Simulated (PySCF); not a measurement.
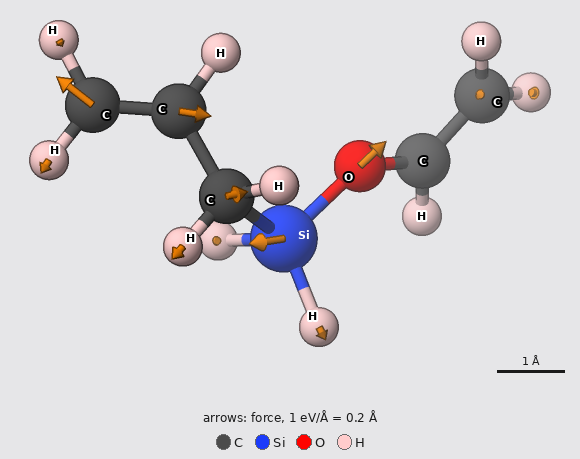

Starting geometry of C5H10OSi with the computed forces as orange arrows. A ball-and-stick model, seen at a tilt.

The start comes from GFN2-xTB. Its atoms were then displaced at random by about 0.01 Å.

The calculation used PBE0-D3(BJ)/def2-SVP geometry optimisation, gas phase (PySCF). 

**Is this structure relaxed? If not, where do the atoms go?**

It isn't relaxed: the largest force vector, on a C atom, is 3.54 eV/Å. The final displacements have little in common with the starting forces (cosine between the two patterns 0.04). Over 18 geometry steps the energy falls by 36.6 kJ/mol. The largest move after the best rigid fit is that of an H atom, 0.93 Å. By element the largest moves are H 0.93 Å, C 0.29 Å, Si 0.27 Å, O 0.22 Å. Among the contacts that change: O–Si 1.595 → 1.680 Å, C–Si 1.940 → 1.875 Å, H–Si 1.441 → 1.495 Å, C–C 1.291 → 1.335 Å. Bond angles that change, for instance: Si–O–C 130.9° → 127.5°, O–Si–H 111.8° → 108.6°, O–Si–H 112.9° → 109.9°. Among other motions, groups turn about O–Si by about 30°. Cost: 3.3 min on 1 thread of Arm Neoverse V1, on a shared host.
